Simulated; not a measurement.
**Br on Ru(0001): change of the work function**

Wanted: Δφ(θ) for Br/Ru(0001), starting from the fcc site.

Calculated with an electronic-structure code; plane-wave DFT, PBE, built-in PAW.

## 1. Set-up

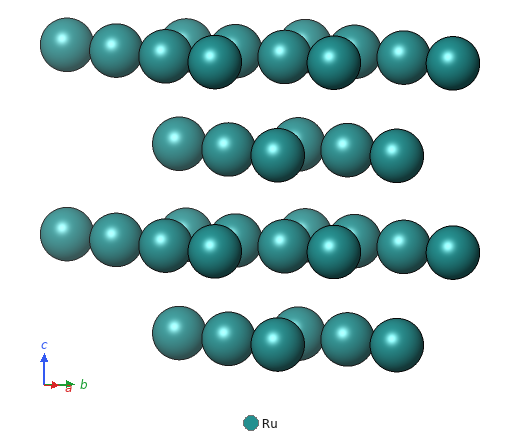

Start, viewed from the side, with the c axis up; ruthenium teal. 3×2×1 cells are drawn. Some periodic images of atoms are drawn too.

The cell holds 4 atoms: 4 Ru. Cell: a = 2.700 Å, b = 2.700 Å, c = 24.415 Å, α = 90.0°, β = 90.0°, γ = 60.0°. Vacuum lies along c.

As a file:

```cif
data_structure
_symmetry_space_group_name_H-M 'P 1'
_symmetry_Int_Tables_number 1
_cell_length_a 2.7000
_cell_length_b 2.7000
_cell_length_c 24.4152
_cell_angle_alpha 90.000
_cell_angle_beta 90.000
_cell_angle_gamma 60.000
_cell_volume 154.14
loop_
_atom_site_label
_atom_site_type_symbol
_atom_site_fract_x
_atom_site_fract_y
_atom_site_fract_z
_atom_site_occupancy
Ru1 Ru 0.66667 0.66667 0.36862 1
Ru2 Ru 0.00000 0.00000 0.45621 1
Ru3 Ru 0.66667 0.66667 0.54379 1
Ru4 Ru 0.00000 0.00000 0.63138 1
```

## 2. The clean slab

The bare slab comes first, as the zero from which every change is counted. The two lowest layers are held at bulk places and the upper ones relax. The dipole correction removes the false field that a one-sided slab makes across the periodic vacuum, so each face gets a flat vacuum level of its own.

input.yaml

```yaml
crystal:
  lattice:
    - [2.7, 0.0, 0.0]
    - [1.35, 2.3382685902, 0.0]
    - [0.0, 0.0, 24.4152]
  atoms:
    - { symbol: Ru, position: [0.6666666667, 0.6666666667, 0.3686228251] }
    - { symbol: Ru, position: [0.0, 0.0, 0.4562076084] }
    - { symbol: Ru, position: [0.6666666667, 0.6666666667, 0.5437923916] }
    - { symbol: Ru, position: [0.0, 0.0, 0.6313771749] }
kpoints:
  mp_grid: { grid: [12, 12, 1] }
hamiltonian:
  xc: pbe
scf:
  occupations: { method: fermi_dirac, width: 0.1 }
  convergence: { dr2_threshold: 1.0e-08 }
efield:
  axis: 3
  dipole_correction: true
  ramp_position: 0.97
  ramp_width: 0.06
relax:
  f_tol: 0.02
  max_steps: 60
  constraints: [{ sites: [0, 1] }]
output:
  write_potential: true
  write_density: true
  volumetric_format: npy
```

Command:

```bash
$ dft run input.yaml --threads 4 --pin off --max-ram 6144MiB --backend cpu --events-out ev --progress --plain --runs-dir out
```

Numbers of over 12 decimals in the logs are rounded to 6 here.

The log of the run:

```text
Engine: dft, x86_64-unknown-linux-gnu
Pseudopotentials: kind: paw
Pseudopotential: Ru, paw, valence charge 16, recommended cutoff 420 eV (normal), Ru.paw
Functional definition: PBE
  parameter kappa = 0.804
  parameter beta = 0.066725
  exchange = pbe_x(kappa = kappa, mu = beta*pi^2/3)
  correlation = pbe_c(beta = beta)
Crystal: 4 atoms, lattice volume = 154.141 Å³
Basis set: ecut = 420 eV, 3063 PW (Γ), exchange–correlation on 40×40×360 points (8 copies of the dense FFT grid, shifted against one another)
Bands: 39, of which v1, the nominal top of the filled ones, is band 32 counted from 1 (31 counted from 0)
Symmetry: 6 space group operations
k-points: 19 of 144 (time reversal used)
Non-local potential: Ru, projectors of the file, l = 0: 3, l = 1: 2, l = 2: 2, l = 3: 1
PAW form: soft (Blöchl's): semilocal exchange-correlation on the pseudo side does not see the compensation charge
PAW one-centre angular grid: Ru, 590 points (default); XC on 64 Gauss nodes
Initial density: superposition of atomic densities (neutral atoms: chi_scale 0, normalization atom), corrected by the library's trained network
Initial wavefunctions: pseudopotential atomic-orbital guess
Functional: x = pbe(κ = 0.804, μ = 0.219515), c = pbe(β = 0.066725)
SCF iter   1: F=—  HF=-23512.726011 eV  |F-HF|=—  |Δ(HF+E_count)|=         —  Δρ=8.02e-3  dr2=4.20e-1  ethr=1.77e-3  p=0.000 e·Å  D=2.58e-13 V/Å  ΔV_dip=-0.00 eV  dr2_dipole=4.17e-8  V_vac-E_F(+/−)=4.75/4.75 eV  ⟨swp⟩=7.4  Hψ=3258  notcnv=0
efield: sawtooth ramp at fractional position 0.9700 (set: `efield.ramp_position`, or a place that a band, a saddle search or an elastic batch's reference lends), width 0.0600; the density the first Hamiltonian is built on has a dipole p = 0.000 e·Å; the dipole correction subtracts the counter field D = 2.58e-13 V/Å, which shifts the + side's vacuum level by -0.00 eV against the − side's; the planar-averaged density in the ramp window peaks in size at 5.1e-6 e/Å³
preconditioner: auto → LDOS  [metal: Δε(μ)=0.040 eV  Ē_g=4.722 eV  σ=0.100 eV  W_gap=0.10  n_scr=18 (ndim 8)  ℏωp=16.9 eV  f_vac=0.584  D(μ)=4.50/eV (n_scr^D=16)  β→1.0]
SCF iter   2: F=—  HF=-23512.720745 eV  |F-HF|=—  |Δ(HF+E_count)|=   5.27e-3  Δρ=3.31e-3  dr2=3.80e-2  ethr=6.57e-4  p=-0.000 e·Å  D=-1.91e-5 V/Å  ΔV_dip=0.00 eV  dr2_dipole=4.73e-7  V_vac-E_F(+/−)=5.00/5.00 eV  ⟨swp⟩=1.5  Hψ=919  notcnv=0
SCF iter   3: F=—  HF=-23512.717886 eV  |F-HF|=—  |Δ(HF+E_count)|=   2.86e-3  Δρ=6.79e-4  dr2=8.55e-4  ethr=5.94e-5  p=-0.000 e·Å  D=-7.45e-6 V/Å  ΔV_dip=0.00 eV  dr2_dipole=3.13e-7  V_vac-E_F(+/−)=5.05/5.05 eV  ⟨swp⟩=2.0  Hψ=932  notcnv=0
SCF iter   4: F=—  HF=-23512.717815 eV  |F-HF|=—  |Δ(HF+E_count)|=   7.07e-5  Δρ=1.58e-4  dr2=1.09e-4  ethr=1.34e-6  p=-0.000 e·Å  D=-6.71e-6 V/Å  ΔV_dip=0.00 eV  dr2_dipole=3.73e-8  V_vac-E_F(+/−)=5.07/5.07 eV  ⟨swp⟩=2.1  Hψ=1171  notcnv=0
SCF iter   5: F=—  HF=-23512.717807 eV  |F-HF|=—  |Δ(HF+E_count)|=   8.36e-6  Δρ=5.25e-5  dr2=8.28e-6  ethr=1.71e-7  p=0.000 e·Å  D=1.10e-6 V/Å  ΔV_dip=-0.00 eV  dr2_dipole=6.35e-10  V_vac-E_F(+/−)=5.08/5.08 eV  ⟨swp⟩=2.2  Hψ=1114  notcnv=0
SCF iter   6: F=—  HF=-23512.717808 eV  |F-HF|=—  |Δ(HF+E_count)|=   1.00e-6  Δρ=2.85e-5  dr2=1.76e-6  ethr=1.29e-8  p=-0.000 e·Å  D=-2.98e-6 V/Å  ΔV_dip=0.00 eV  dr2_dipole=1.12e-11  V_vac-E_F(+/−)=5.09/5.09 eV  ⟨swp⟩=3.0  Hψ=1434  notcnv=0
SCF iter   7: F=—  HF=-23512.717807 eV  |F-HF|=—  |Δ(HF+E_count)|=   1.27e-7  Δρ=8.99e-6  dr2=2.28e-7  ethr=2.75e-9  p=0.000 e·Å  D=5.86e-8 V/Å  ΔV_dip=-0.00 eV  dr2_dipole=5.18e-11  V_vac-E_F(+/−)=5.09/5.09 eV  ⟨swp⟩=2.5  Hψ=1219  notcnv=0
SCF iter   8: F=—  HF=-23512.717808 eV  |F-HF|=—  |Δ(HF+E_count)|=   1.93e-7  Δρ=3.54e-6  dr2=2.81e-8  ethr=3.56e-10  p=-0.000 e·Å  D=-1.05e-7 V/Å  ΔV_dip=0.00 eV  dr2_dipole=1.80e-13  V_vac-E_F(+/−)=5.09/5.09 eV  ⟨swp⟩=2.8  Hψ=1346  notcnv=0
SCF iter   9: F=-23512.717808 eV  HF=-23512.717808 eV  |F-HF|=1.64e-9  |Δ(HF+E_count)|=   2.22e-8  Δρ=1.12e-6  dr2=1.93e-9  ethr=1.56e-11  p=-0.000 e·Å  D=-1.48e-7 V/Å  ΔV_dip=0.00 eV  dr2_dipole=2.29e-13  V_vac-E_F(+/−)=5.09/5.09 eV  ⟨swp⟩=10.6  Hψ=5496  notcnv=0
SCF 1 converged in 9 iterations: F = -23512.717808 eV  dr2 = 1.93e-9
  greatest PAW one-centre occupation: 0.998 electrons in one spin orbital (limit 2), on the Ru atom at site 3 (counted from 0), in its partial waves of l = 0
relax step   1: F+E_penalty+E_count = -23512.71780769 eV  Δ(F+E_penalty+E_count) = +0.000e0 eV  max|allowed force component| = 5.365e-1 eV/Å  Δτ_max = 0.0000 Å  (9 SCF iters, accepted)
Initial density: handed on by an earlier stage of this run
Initial wavefunctions: those handed on with the density
iter 1 solved again at ethr=2.79e-4 eV; its pass at ethr=3.10e-3 eV (dr2=1.79e-1 eV) is discarded
SCF iter   1: F=—  HF=-23512.732683 eV  |F-HF|=—  |Δ(HF+E_count)|=         —  Δρ=4.18e-3  dr2=1.61e-1  ethr=2.79e-4  p=-0.000 e·Å  D=-3.84e-8 V/Å  ΔV_dip=0.00 eV  dr2_dipole=5.05e-2  V_vac-E_F(+/−)=5.08/5.08 eV  ⟨swp⟩=1.4  Hψ=2246  notcnv=0
efield: sawtooth ramp at fractional position 0.9700 (set: `efield.ramp_position`, or a place that a band, a saddle search or an elastic batch's reference lends), width 0.0600; the density the first Hamiltonian is built on has a dipole p = -0.000 e·Å; the dipole correction subtracts the counter field D = -3.84e-8 V/Å, which shifts the + side's vacuum level by +0.00 eV against the − side's; the planar-averaged density in the ramp window peaks in size at 1.2e-6 e/Å³
preconditioner: auto → LDOS  [metal: Δε(μ)=0.011 eV  Ē_g=4.777 eV  σ=0.100 eV  W_gap=0.03  n_scr=18 (ndim 8)  ℏωp=16.9 eV  f_vac=0.589  D(μ)=4.80/eV (n_scr^D=18)  β→1.0]
SCF iter   2: F=—  HF=-23512.729635 eV  |F-HF|=—  |Δ(HF+E_count)|=   3.05e-3  Δρ=1.47e-3  dr2=8.73e-3  ethr=2.51e-4  p=0.001 e·Å  D=1.54e-3 V/Å  ΔV_dip=-0.04 eV  dr2_dipole=1.08e-3  V_vac-E_F(+/−)=5.04/5.07 eV  ⟨swp⟩=1.8  Hψ=865  notcnv=0
SCF iter   3: F=—  HF=-23512.729688 eV  |F-HF|=—  |Δ(HF+E_count)|=   5.31e-5  Δρ=1.46e-3  dr2=8.06e-3  ethr=1.36e-5  p=0.002 e·Å  D=1.78e-3 V/Å  ΔV_dip=-0.04 eV  dr2_dipole=1.74e-4  V_vac-E_F(+/−)=5.04/5.08 eV  ⟨swp⟩=2.9  Hψ=1565  notcnv=0
SCF iter   4: F=—  HF=-23512.727755 eV  |F-HF|=—  |Δ(HF+E_count)|=   1.93e-3  Δρ=1.69e-4  dr2=7.46e-5  ethr=1.26e-5  p=0.001 e·Å  D=1.75e-3 V/Å  ΔV_dip=-0.04 eV  dr2_dipole=2.30e-6  V_vac-E_F(+/−)=5.03/5.07 eV  ⟨swp⟩=2.4  Hψ=1137  notcnv=0
SCF iter   5: F=—  HF=-23512.727759 eV  |F-HF|=—  |Δ(HF+E_count)|=   3.58e-6  Δρ=6.38e-5  dr2=1.06e-5  ethr=1.17e-7  p=0.001 e·Å  D=1.73e-3 V/Å  ΔV_dip=-0.04 eV  dr2_dipole=2.01e-7  V_vac-E_F(+/−)=5.03/5.07 eV  ⟨swp⟩=3.2  Hψ=1577  notcnv=0
SCF iter   6: F=—  HF=-23512.727759 eV  |F-HF|=—  |Δ(HF+E_count)|=   3.69e-7  Δρ=2.64e-5  dr2=1.29e-6  ethr=1.66e-8  p=0.001 e·Å  D=1.75e-3 V/Å  ΔV_dip=-0.04 eV  dr2_dipole=6.06e-9  V_vac-E_F(+/−)=5.03/5.07 eV  ⟨swp⟩=2.3  Hψ=1096  notcnv=0
SCF iter   7: F=—  HF=-23512.727764 eV  |F-HF|=—  |Δ(HF+E_count)|=   5.10e-6  Δρ=6.73e-6  dr2=1.28e-7  ethr=2.01e-9  p=0.002 e·Å  D=1.77e-3 V/Å  ΔV_dip=-0.04 eV  dr2_dipole=1.79e-8  V_vac-E_F(+/−)=5.03/5.07 eV  ⟨swp⟩=3.2  Hψ=1452  notcnv=0
SCF iter   8: F=—  HF=-23512.727764 eV  |F-HF|=—  |Δ(HF+E_count)|=   1.54e-7  Δρ=2.57e-6  dr2=1.72e-8  ethr=2.00e-10  p=0.002 e·Å  D=1.76e-3 V/Å  ΔV_dip=-0.04 eV  dr2_dipole=4.98e-11  V_vac-E_F(+/−)=5.03/5.07 eV  ⟨swp⟩=2.6  Hψ=1286  notcnv=0
SCF iter   9: F=-23512.727764 eV  HF=-23512.727764 eV  |F-HF|=1.08e-8  |Δ(HF+E_count)|=   8.57e-8  Δρ=8.43e-7  dr2=1.48e-9  ethr=1.56e-11  p=0.002 e·Å  D=1.77e-3 V/Å  ΔV_dip=-0.04 eV  dr2_dipole=9.06e-11  V_vac-E_F(+/−)=5.03/5.07 eV  ⟨swp⟩=10.8  Hψ=5451  notcnv=0
SCF 2 converged in 9 iterations: F = -23512.727764 eV  dr2 = 1.48e-9
relax step   2: F+E_penalty+E_count = -23512.72776402 eV  Δ(F+E_penalty+E_count) = -9.956e-3 eV  max|allowed force component| = 2.640e-1 eV/Å  Δτ_max = 0.0631 Å  (9 SCF iters, accepted)
SCF iter   1: F=—  HF=-23512.732127 eV  |F-HF|=—  |Δ(HF+E_count)|=         —  Δρ=2.15e-3  dr2=4.13e-2  ethr=5.39e-4  p=0.002 e·Å  D=1.77e-3 V/Å  ΔV_dip=-0.04 eV  dr2_dipole=1.13e-2  V_vac-E_F(+/−)=5.03/5.08 eV  ⟨swp⟩=2.5  Hψ=1222  notcnv=0
efield: sawtooth ramp at fractional position 0.9700 (set: `efield.ramp_position`, or a place that a band, a saddle search or an elastic batch's reference lends), width 0.0600; the density the first Hamiltonian is built on has a dipole p = 0.002 e·Å; the dipole correction subtracts the counter field D = 1.77e-3 V/Å, which shifts the + side's vacuum level by -0.04 eV against the − side's; the planar-averaged density in the ramp window peaks in size at 1.5e-6 e/Å³
preconditioner: auto → LDOS  [metal: Δε(μ)=0.014 eV  Ē_g=4.748 eV  σ=0.100 eV  W_gap=0.03  n_scr=18 (ndim 8)  ℏωp=16.9 eV  f_vac=0.586  D(μ)=4.73/eV (n_scr^D=18)  β→1.0]
SCF iter   2: F=—  HF=-23512.731433 eV  |F-HF|=—  |Δ(HF+E_count)|=   6.94e-4  Δρ=7.28e-4  dr2=2.45e-3  ethr=6.45e-5  p=0.001 e·Å  D=1.56e-3 V/Å  ΔV_dip=-0.04 eV  dr2_dipole=5.81e-4  V_vac-E_F(+/−)=5.04/5.08 eV  ⟨swp⟩=1.3  Hψ=911  notcnv=0
SCF iter   3: F=—  HF=-23512.731347 eV  |F-HF|=—  |Δ(HF+E_count)|=   8.61e-5  Δρ=6.75e-4  dr2=1.60e-3  ethr=3.83e-6  p=0.001 e·Å  D=1.09e-3 V/Å  ΔV_dip=-0.03 eV  dr2_dipole=1.21e-4  V_vac-E_F(+/−)=5.05/5.07 eV  ⟨swp⟩=3.1  Hψ=1548  notcnv=0
SCF iter   4: F=—  HF=-23512.731026 eV  |F-HF|=—  |Δ(HF+E_count)|=   3.21e-4  Δρ=9.48e-5  dr2=2.66e-5  ethr=2.50e-6  p=0.001 e·Å  D=1.20e-3 V/Å  ΔV_dip=-0.03 eV  dr2_dipole=7.93e-8  V_vac-E_F(+/−)=5.05/5.07 eV  ⟨swp⟩=2.0  Hψ=1076  notcnv=0
SCF iter   5: F=—  HF=-23512.731021 eV  |F-HF|=—  |Δ(HF+E_count)|=   5.59e-6  Δρ=2.91e-5  dr2=1.95e-6  ethr=4.16e-8  p=0.001 e·Å  D=1.21e-3 V/Å  ΔV_dip=-0.03 eV  dr2_dipole=2.54e-7  V_vac-E_F(+/−)=5.04/5.07 eV  ⟨swp⟩=3.1  Hψ=1467  notcnv=0
SCF iter   6: F=—  HF=-23512.731025 eV  |F-HF|=—  |Δ(HF+E_count)|=   4.57e-6  Δρ=1.06e-5  dr2=2.21e-7  ethr=3.05e-9  p=0.001 e·Å  D=1.21e-3 V/Å  ΔV_dip=-0.03 eV  dr2_dipole=2.04e-9  V_vac-E_F(+/−)=5.05/5.07 eV  ⟨swp⟩=2.2  Hψ=1109  notcnv=0
SCF iter   7: F=—  HF=-23512.731026 eV  |F-HF|=—  |Δ(HF+E_count)|=   3.04e-7  Δρ=3.59e-6  dr2=4.53e-8  ethr=3.45e-10  p=0.001 e·Å  D=1.20e-3 V/Å  ΔV_dip=-0.03 eV  dr2_dipole=5.42e-9  V_vac-E_F(+/−)=5.05/5.07 eV  ⟨swp⟩=2.9  Hψ=1359  notcnv=0
SCF iter   8: F=-23512.731026 eV  HF=-23512.731026 eV  |F-HF|=2.12e-8  |Δ(HF+E_count)|=   4.05e-8  Δρ=1.12e-6  dr2=4.91e-9  ethr=1.56e-11  p=0.001 e·Å  D=1.20e-3 V/Å  ΔV_dip=-0.03 eV  dr2_dipole=1.35e-10  V_vac-E_F(+/−)=5.05/5.08 eV  ⟨swp⟩=10.9  Hψ=5666  notcnv=0
SCF 3 converged in 8 iterations: F = -23512.731026 eV  dr2 = 4.91e-9
relax step   3: F+E_penalty+E_count = -23512.73102571 eV  Δ(F+E_penalty+E_count) = -3.262e-3 eV  max|allowed force component| = 1.726e-2 eV/Å  Δτ_max = 0.0292 Å  (8 SCF iters, accepted)
NSCF: frozen V_eff on 19 k-points
the band table was solved once a step of the walk had ended and its energy, with any forces and stress, was formed, with the checks that follow a solve (3206 applications of the Hamiltonian). They found nothing against the state; the energy, forces and stress were not computed again (output.eigenvalues in the input reference)
WARN: The input density's exchange-correlation potential varies sharply where the density is thin. Do not read a vacuum level from v_tot or v_xc, or from such a field of the output density. On a cell that repeats whose density bears no net charge and no dipole along the vacuum's axis use v_es (v_loc + v_h of the components); under efield.dipole_correction with no amplitude use v_es + v_field, which holds any external [...]
SCF converged after 8 iterations
Free energy (F): -23512.731026 eV
Harris-Foulkes:  -23512.731026 eV  (|F-HF|=2.12e-8)
Internal energy: -23512.573717 eV  (E = F + TS)
E sigma→0 (E₀):  -23512.652371 eV
Entropy (-TS):   -0.157309 eV (-39.327 meV/atom)
Fermi energy:    5.070094 eV
Dipole field:    D = 0.001218 V/Å  (p = 0.001037 e·Å, saw-weighted, corrected)
Work function:   Φ+ = 5.0457 eV   Φ− = 5.0754 eV
Levels:          The Fermi level and band energies are counted from a zero that moves with the ramp; work functions are not
--- Per-component energies (eV) ---
  E_band       = -1382.396250
  E_kinetic    = 2053.424202
  E_local      = -108450.119642  (includes V_loc(G=0)·N_el)
  E_nonlocal   = 1374.134427
  E_hartree    = 52740.331232
  E_xc         = -759.224491
  E_vxc        = -952.769083  (∫ρ·V_xc dr)
  E_paw        = -13843.557205  (= ΣΔE_a)
  E_vpaw       = -887.740778  (= ΣTr[D̂ρ^β])
  E_aug_tail   = -0.000773  (compensation charges beyond the density's cutoff)
  E_efield     = 0.000001  (sawtooth field / dipole correction)
  E_vefield    = 0.000284  (∫n·V_field dr)
  E_ewald      = 43372.438533
  E_smearing   = -0.157309  (= −TS)
  E_closure    = -0.000000  (closes the sum)
  Σ components = -23512.731026   (vs F -23512.731026, Δ=0.00e0)
--- Forces (eV/Å), atoms counted from 1 ---
  atom   1  Ru     0.00000000     0.00000000     0.47191104
  atom   2  Ru    -0.00000000     0.00000000    -0.45864795
  atom   3  Ru    -0.00000000    -0.00000000    -0.01725945
  atom   4  Ru    -0.00000000    -0.00000000     0.00398376
  max |Σ_I F_I| component: 1.26e-5 eV/Å
--- Band table (eV; the first three rows and the last of 19) ---
  k-point 0: bands = [... 28 lower, 3.1032, 3.1032, 3.3035, 4.2564, 4.2564, 5.1708, 5.2356, 5.2356, ... 3 higher]
  k-point 1: bands = [... 28 lower, 3.1352, 3.2707, 3.3655, 4.0857, 4.2001, 4.6895, 4.9614, 5.1771, ... 3 higher]
  k-point 2: bands = [... 28 lower, 3.2004, 3.4733, 3.6256, 3.7607, 4.0789, 4.3168, 4.8058, 5.0858, ... 3 higher]
  k-point 18: bands = [... 28 lower, 3.0217, 3.8651, 4.4540, 5.7029, 5.7380, 5.7613, 6.1990, 6.2368, ... 3 higher]
--- Relaxed structure (3 steps of the walk, 3 accepted, 0 SCFs on fresh bases) ---
  F+E_penalty+E_count = -23512.73102571 eV   max|allowed force component| = 1.726e-2 eV/Å
  atoms:
    - { symbol: Ru, position: [0.666667, 0.666667, 0.3686228251] }
    - { symbol: Ru, position: [0.0, 0.0, 0.456208] }
    - { symbol: Ru, position: [0.666667, 0.666667, 0.544587] }
    - { symbol: Ru, position: [-1.3936486442334167e-18, 0, 0.629989] }
```

Elapsed: 3.4 s, on 4 threads of AMD EPYC 9R45, shared host; peak memory 0.55 GiB; 11 s of CPU time.

Relaxation path:

| step | energy less that of the first step (eV) | largest force component (eV/Å) |
| --- | --- | --- |
| 1 | 0.0000 | 0.5365 |
| 2 | -0.0100 | 0.2640 |
| 3 | -0.0132 | 0.0173 |

Forces are held to the 6 operations that the run works with; a distortion that breaks them can't arise in this run.

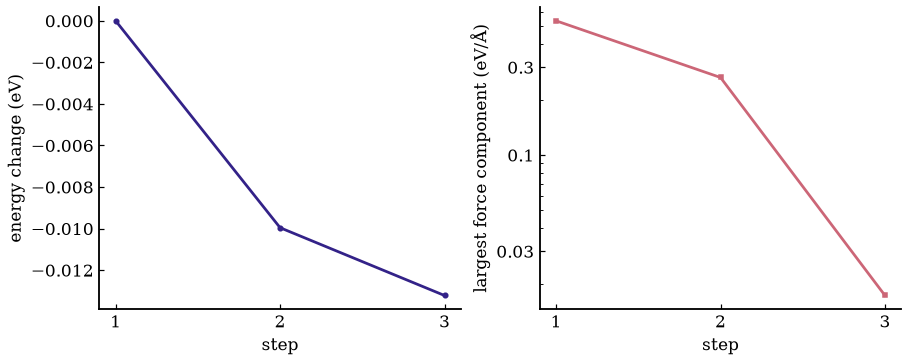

Energy and largest force along the relaxation.

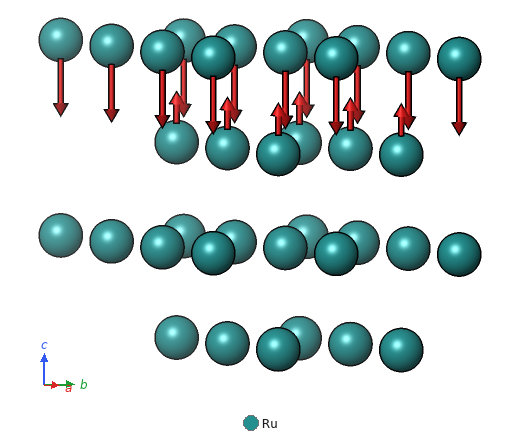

Displacements in the relaxation, exaggerated; the longest in the cell stands for 0.03 Å. 3×2×1 cells are drawn. Some periodic images of atoms are drawn too.

The atoms that moved most (Å):

| atom | dx | dy | dz | length |
| --- | --- | --- | --- | --- |
| Ru4 | 0.000 | 0.000 | -0.034 | 0.034 |
| Ru3 | 0.000 | 0.000 | 0.019 | 0.019 |

Numbers from this step:

```
energy at zero smearing        : -23512.6524 eV
work function, upper face      : 5.046 eV
work function, lower face      : 5.075 eV
dipole along the normal        : 0.001037 e·Å
step between the vacuum levels : -0.02973 eV
```

Running mean over 2.138 Å of the planar mean; the ramp of the sawtooth is left out. Table of electron's electrostatic potential energy less the Fermi level by z:

| z (Å) | electron's electrostatic potential energy less the Fermi level (eV) |
| --- | --- |
| 3 | 5.08 |
| 4 | 5.07 |
| 5 | 5.07 |
| 6 | 4.98 |
| 7 | 3.94 |
| 8 | -6.27 |
| 9 | -14.2 |
| 10 | -14.6 |
| 11 | -14.8 |
| 12 | -14.6 |
| 13 | -14.9 |
| 14 | -15.4 |
| 15 | -14.8 |
| 16 | -11.4 |
| 17 | 1.85 |
| 18 | 4.81 |
| 19 | 5.03 |
| 20 | 5.04 |
| 21 | 5.05 |

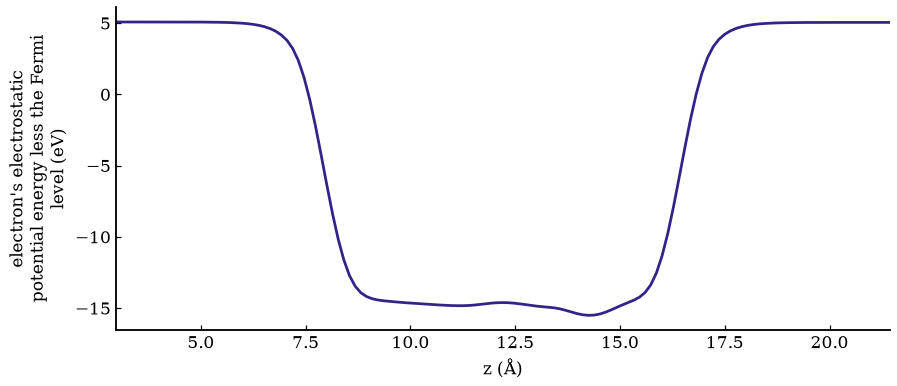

Electron's electrostatic potential energy less the Fermi level against z.

The relaxation took 3 steps and lowered the energy by 0.013 eV; the largest force on the free atoms ends at 0.017 eV/Å.

The work function of the upper face is 5.05 eV.

(Part 1 of 3 ends here.)

[Logs are printed without paths, hosts, clocks, repeated set-up lines and the standing remarks that a program may print on its own settings, such as how far it seeks lower states.]

[Hosts, paths, dates, database ids (printed as entryN), source tags and the programs' standing remarks are cut or masked in the printed files.]

[Maps of the electrostatic potential energy from the program leave out the sawtooth potential of an applied field or a dipole correction, so their vacuum need not be flat; planar profiles and work functions include it.]
